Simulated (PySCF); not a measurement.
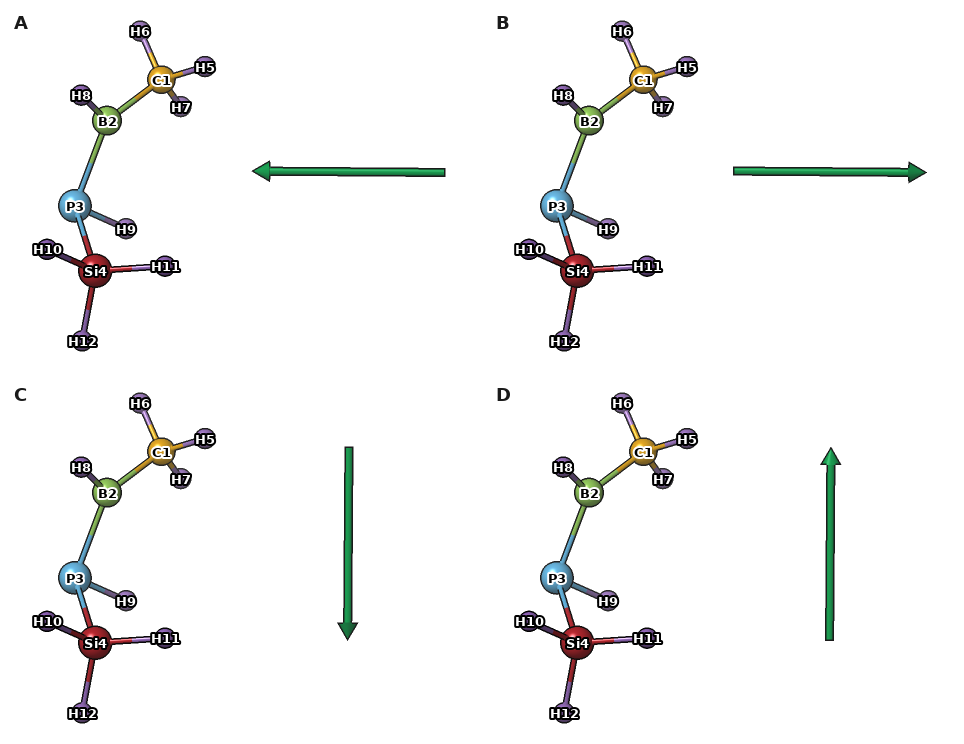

The same molecule four times, each with an arrow. The geometry was computed by an optimisation with GFN2-xTB. No frequency run is at hand to confirm it as a minimum. Method: CAM-B3LYP/def2-SVPD, gas phase (PySCF 2.14.0).

**Which arrow points along the dipole moment, from the negative to the positive end?**

B. The dipole moment is 0.87 D; it points from the side of H10 to the side of H5 (the outermost atoms at the two ends).

The geometry is semi-empirical. Around B, P, Si such bond lengths and angles can be off by a tenth of an ångström or more and by several degrees, and values that hang on the shape move with them.

The TDDFT CAM-B3LYP/def2-SVPD run behind this (12 atoms in its input) took 21 s (wall time) on one thread (processor not recorded).
